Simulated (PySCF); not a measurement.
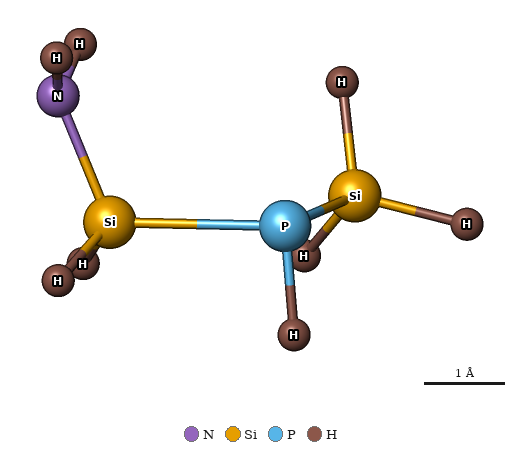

Fig. 1: The input geometry (ball-and-stick view, seen at a tilt).

# NMR shielding calculation of Si₂PNH₈

The run: NMR shielding calculation of Si₂PNH₈, SMILES N[SiH2]P[SiH3]. Method and program: GIAO X3LYP/cc-pVDZ NMR shielding, non-relativistic, gas phase (PySCF 2.14.0).

The geometry comes from this level: GFN2-xTB. It belongs to a series of runs on one base structure; here: X3LYP/cc-pVDZ; grid level 1; conv 1e-08. Figures and captions count atoms from 1; the log counts them from 0 in places.

### What the program printed
```
final grid: 44136 points
cycle   1  E = -979.7662538084  dE =  1.047e-01  |g| = 4.477e-01  |ddm| = 5.942e+00
cycle   2  E = -979.7203407502  dE =  4.591e-02  |g| = 6.323e-01  |ddm| = 1.688e+00
cycle   3  E = -979.8116564461  dE = -9.132e-02  |g| = 5.373e-02  |ddm| = 9.434e-01
cycle   4  E = -979.8124003783  dE = -7.439e-04  |g| = 1.836e-02  |ddm| = 1.655e-01
cycle   5  E = -979.8125216084  dE = -1.212e-04  |g| = 3.906e-03  |ddm| = 6.082e-02
cycle   6  E = -979.8125277171  dE = -6.109e-06  |g| = 6.887e-04  |ddm| = 1.049e-02
cycle   7  E = -979.8125278890  dE = -1.719e-07  |g| = 1.657e-04  |ddm| = 1.824e-03
cycle   8  E = -979.8125279003  dE = -1.129e-08  |g| = 2.244e-05  |ddm| = 4.169e-04
cycle   9  E = -979.8125279005  dE = -1.676e-10  |g| = 8.288e-06  |ddm| = 6.148e-05
converged SCF energy = -979.8125279005

GIAO shielding tensors (ppm)
atom      isotropic    diamagn.    paramagn.     s11        s22        s33       span
  0 N      263.758     308.217     -44.460    244.350    255.549    291.374     47.024
  1 Si     441.038     882.569    -441.531    393.640    454.072    475.402     81.762
  2 P      657.298     970.176    -312.877    595.994    634.698    741.203    145.210
  3 Si     487.373     882.235    -394.862    447.956    496.676    517.488     69.531
  4 H       32.019      31.762       0.257     24.777     29.598     41.682     16.905
  5 H       32.025      30.217       1.809     25.049     28.396     42.632     17.583
  6 H       26.719      30.196      -3.478     22.448     25.493     32.215      9.767
  7 H       26.549      31.464      -4.915     22.227     25.817     31.604      9.378
  8 H       32.047      31.786       0.261     26.396     28.758     40.986     14.590
  9 H       27.790      29.694      -1.904     24.017     25.467     33.887      9.870
 10 H       28.066      31.184      -3.118     24.755     26.018     33.425      8.670
 11 H       27.724      30.802      -3.078     24.091     25.654     33.427      9.336
```

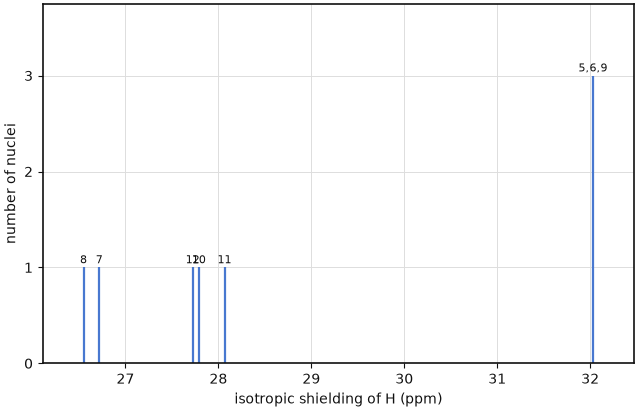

Fig. 2: Isotropic shieldings of the hydrogen nuclei in this fixed geometry, labelled by atom number; shielding grows to the right, so chemical shift grows to the left. The least shielded is H8 (26.5 ppm), the most shielded H9 (32.0 ppm).

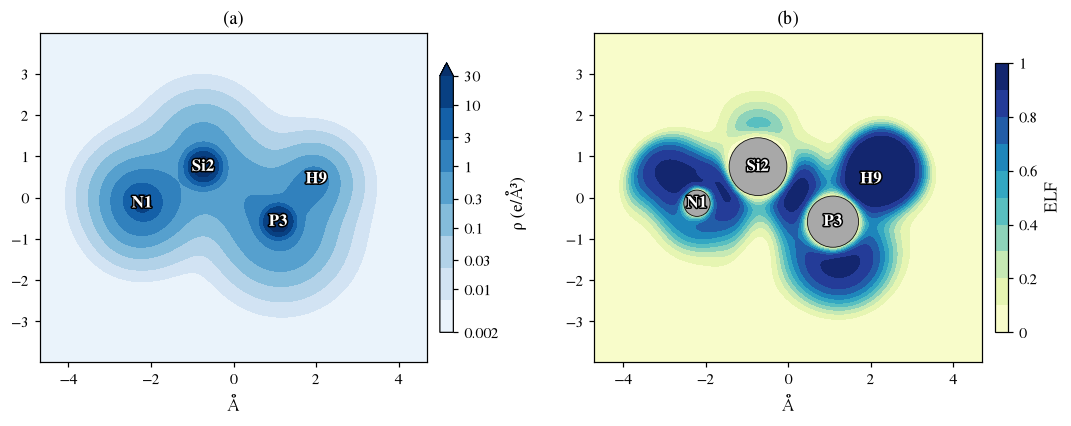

Fig. 3: (a) electron density; (b) ELF on the plane of atoms N1, Si2 and P3. Grey discs, where drawn, cover atomic cores. Si–N (1.72 Å): ρ at the midpoint is about 1 e/Å³; the ELF peaks at about 0.90 between the atoms (a polar covalent bond). Si–P (2.25 Å): ρ at the midpoint is about 0.72 e/Å³, with its minimum of 0.61 e/Å³ about 0.8 Å from Si; the ELF peaks at about 0.95 between the atoms, which marks localised, shared-pair bonding. P–H (1.38 Å): ρ is about 1 e/Å³ halfway; the ELF climbs to about 1 towards the hydrogen, as it does in any bond to H.

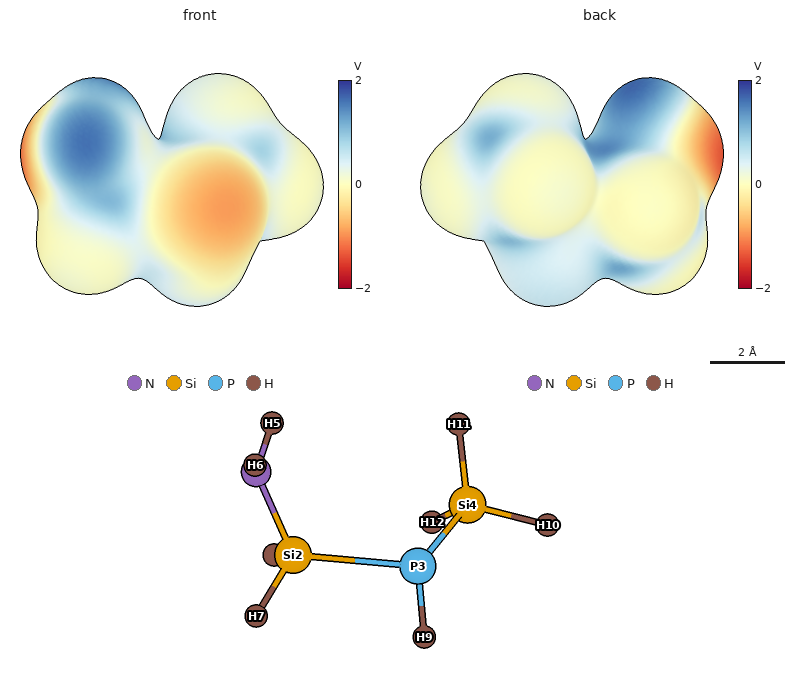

Fig. 4: The electrostatic potential painted on the density surface at 0.002 e/bohr³, seen at a tilt and from behind; red is negative and blue positive. The bare structure is drawn below in the same view. A positive charge is drawn to the negative regions and a negative charge to the positive ones.

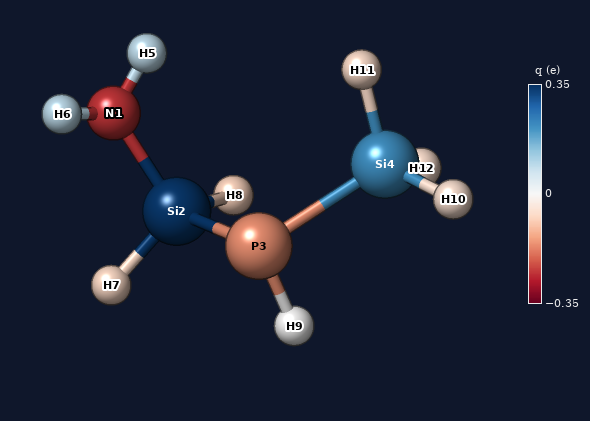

Fig. 5: Mulliken charges, as the colour of each atom (ball-and-stick view, seen at a tilt; atoms are numbered from 1 in the order of the input; Mulliken charges depend strongly on the basis). By element: N −0.25, Si +0.21 to +0.34, P −0.16 and H −0.08 to +0.09 e.

This output came from the following input.

### Input
```
{"job": {"kind": "nmr", "xc": "X3LYP", "basis": "cc-pVDZ", "pop": true, "grid": 1, "scf": {"conv": 1e-08}}, "charge": 0, "multiplicity": 1}
N      2.195899     0.468478     0.709549
Si     1.198795    -0.745146    -0.002553
P     -0.483522     0.116336    -1.227728
Si    -2.056798     0.475990     0.302603
H      1.798068     1.051976     1.429077
H      2.752479     1.039155     0.092364
H      2.053676    -1.490575    -0.923951
H      0.724634    -1.559315     1.119435
H     -0.976587    -1.102817    -1.643019
H     -3.313879     0.695917    -0.410784
H     -1.663272     1.677463     1.040888
H     -2.228295    -0.628148     1.252812
```

The first line tells a small driver script what to run in PySCF; the rest is the geometry in Å.

Launched with:
```bash
OMP_NUM_THREADS=1 python <driver script> task.json out
```

### Summary

- outcome: converged
- total energy: −979.812528 hartree
- HOMO: −6.60 eV
- LUMO: 0.21 eV
- dipole moment: 0.77 D
- isotropic shielding, N: 263.8 ppm
- isotropic shielding, Si: 441.0 to 487.4 ppm
- isotropic shielding, P: 657.3 ppm
- isotropic shielding, H: 26.5 to 32.0 ppm
- hardware: 1 CPU thread, shared host
- wall time: 10 s
- peak memory: 0.55 GiB

### Remarks

Settings chosen away from the usual ones: X3LYP/cc-pVDZ; grid level 1; conv 1e-08.

Hardware used: one thread of Arm Neoverse V2. The machine was shared with other jobs.
